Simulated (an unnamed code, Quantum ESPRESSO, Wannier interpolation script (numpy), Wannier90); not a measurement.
# Berry curvature and Hall response of free-standing square Pd monolayer, spacing 2.603 A, part 3 of 3

Aim: the intrinsic anomalous Hall and Nernst conductivities of free-standing square Pd monolayer, spacing 2.603 A, and how far they are converged.

Quantum ESPRESSO and Wannier90; PBE, plane waves, spinors with spin–orbit coupling; Wannier interpolation.

So far. Step 9 (Berry-phase sums): On the meshes from coarse to fine the spin Hall component z:xy at 300 K reads -0.191, -0.191 and -0.191 (hbar/e) e²/h. The last step changes it by under 1 %, so at the Fermi energy the sum has settled for this model.

In doubt: a PseudoDojo file used here is known to give poor structures and forces, which bears on pressures, cells, forces and phonons.

## (10) Spin Hall conductivity by postw90

Level of this step: PBE plane-wave DFT on spinors with spin-orbit coupling, PseudoDojo norm-conserving fully relativistic potentials; Wannier interpolation, rigid bands, intrinsic parts; majority spin along the axis (Wannier90).

postw90 gives one component by its own formula, as a check of size and sign.

w.win reads:

```
(the same file with)
berry = true
berry_task = shc
shc_method = qiao
berry_kmesh = 60 60 1
shc_alpha = 1
shc_beta = 2
shc_gamma = 3
kubo_adpt_smr = false
kubo_smr_fixed_en_width = 0.05
fermi_energy_min = -2.7911
fermi_energy_max = -0.7911
fermi_energy_step = 0.1
```

Command:

```console
$ OMP_NUM_THREADS=1 mpirun -n 2 postw90.x w > shc.out
```

The log of the run:

```text
[excerpt: banners, tables of k-points and intermediate centres left out]
                                    SYSTEM
                                    ------
                              Lattice Vectors (Ang)
                    a_1     2.603000   0.000000   0.000000
                    a_2     0.000000   2.603000   0.000000
                    a_3     0.000000   0.000000  14.000000
                   Unit Cell Volume:      94.85853  (Ang^3)
                        Reciprocal-Space Vectors (Ang^-1)
                    b_1     2.413825   0.000000   0.000000
                    b_2     0.000000   2.413825   0.000000
                    b_3     0.000000   0.000000   0.448799
 *----------------------------------------------------------------------------*
 |   Site       Fractional Coordinate          Cartesian Coordinate (Ang)     |
 +----------------------------------------------------------------------------+
 | pd   1   0.00000   0.00000   0.50000   |    0.00000   0.00000   7.00000    |
 *----------------------------------------------------------------------------*
 *-------------------------------- POSTW90 -----------------------------------*
 |  Number of Wannier Functions               :                18             |
 |  Number of electrons per state             :                 1             |
 |  Scissor shift applied to conduction bands :             0.000             |
 |  Number of valence bands                   :       not defined             |
 |  Fermi energy     :      21 steps from   -2.791 to   -0.791 eV             |
 |  Output verbosity (1=low, 5=high)          :                 1             |
 |  Timing Level (1=low, 5=high)              :                 1             |
 |  Optimisation (0=memory, 3=speed)          :                 3             |
[... cut ...]
 | Completeness relation is fully satisfied [Eq. (B1), PRB 56, 12847 (1997)]  |
 +----------------------------------------------------------------------------+
 |                  b_k Vectors (Ang^-1) and Weights (Ang^2)                  |
 |                  ----------------------------------------                  |
 |            No.         b_k(x)      b_k(y)      b_k(z)        w_b           |
 |            ---        --------------------------------     --------        |
 +----------------------------------------------------------------------------+
 |                           b_k Directions (Ang^-1)                          |
 |                           -----------------------                          |
 |            No.           x           y           z                         |
 |            ---        --------------------------------                     |
 +----------------------------------------------------------------------------+
 Reading restart information from file w.chk :
 written on   at 20:48:03 ... done
 Reading overlaps from w.mmn in get_AA_R
 Computed and read Wannier centres different. This can happen for guiding_centres=T
 Reading spin matrices from w.spn in get_SS_R : Created
 Reading spin matrices from w.spn in get_SHC_R : Created
 Reading overlaps from w.mmn in get_SHC_R
 Properties calculated in module  b e r r y
   * Spin Hall Conductivity
     Qiao's SHC (Phys.Rev.B 98.214402)
     Fermi energy scan
 Calculation started
 Interpolation grid: 60 60 1
 Using fixed smearing
       fixed smearing width    0.050 eV
 Output data files related to Spin Hall conductivity:
   * w-shc-fermiscan.dat
 All done: postw90 exiting
```

T = 0 K, mesh [60, 60, 1]. Table of spin Hall conductivity, z:xy by shift of the Fermi energy, zero at the Fermi energy typed for the model:

```csv
shift of the Fermi energy (eV),"spin Hall conductivity, z:xy ((hbar/e) e²/h)"
-1.000,2.15
-0.900,1.53
-0.800,1.84
-0.700,0.994
-0.600,0.86
-0.500,0.914
-0.400,0.232
-0.300,-0.303
-0.200,-0.477
-0.100,-0.192
0.000,-0.15
0.100,-0.111
0.200,-0.346
0.300,-0.023
0.400,0.001
0.500,0.006
0.600,0.02
0.700,0.022
0.800,0.022
0.900,0.022
1.000,0.022
```

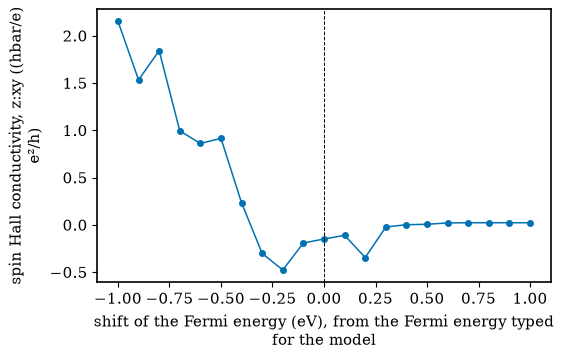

Spin Hall conductivity, z:xy, plotted against shift of the Fermi energy.

The scan is centred on the Fermi energy typed for the model. At zero temperature and on this coarse mesh it is a rough check: at zero shift it gives -0.150 against -0.191 from the script's dense sum.

## (11) By hand

The log gives 121.4 S/cm for a cell 14.00 Å high. A sheet's conductance is that value times the height: 121.4 S/cm × 14.00×10⁻⁸ cm = 1.700×10⁻⁵ S. One quantum is e²/h = 3.874×10⁻⁵ S, so the sheet carries 0.439 e²/h, whatever the vacuum.

## (12) Results

| Item | Value |
| --- | --- |
| state | ferromagnetic |
| anomalous Hall conductivity at 300 K, σ_xy | 0.439 e²/h |
| anomalous Nernst conductivity at 300 K, α_xy | -0.469 nA/K |
| spin Hall conductivity z:xy (spin:current,field) at 300 K | -0.191 (hbar/e) e²/h |
| Wannier functions | 18, miss along the path 20 meV r.m.s. near the Fermi energy |

At 300 K the intrinsic Hall conductivity of the sheet is 0.439 e²/h. The spin Hall conductivity z:xy is -0.191 (hbar/e) e²/h. A shift of the Fermi energy by ±0.1 eV moves the largest component between 0.235 and 0.544 e²/h, so doping, disorder or another functional can change it much. The curvature on the map reaches about 35 Å². In the results only the spin Hall component with the spin along the moments is given; where spin–orbit splittings are small, it also hangs on the damping of close pairs (0.02 eV here). Only the intrinsic part is computed; wherever there are carriers, scattering adds side-jump and skew parts of either sign. The typed magnetic state was kept; it was not shown to be the lowest, and a real sample may order otherwise. The atoms were not relaxed.

[Logs and program files are shortened in this print: banners, set-up blocks, solver, clock and traceback lines can be left out without a mark of their own.]

[Logs are printed without paths, hosts, clocks, repeated set-up lines and the standing remarks that a program may print on its own settings, such as how far it seeks lower states.]

[Hosts, paths, dates, database ids (printed as entryN), source tags and the programs' standing remarks are cut or masked in the printed files.]

[Where a cell is said to come from a database of computed structures, the database is the Materials Project.]

[Lattice constants of own cells that a recipe calls measured were typed without a cited source.]

[This study's Quantum ESPRESSO runs used version 7.5.]
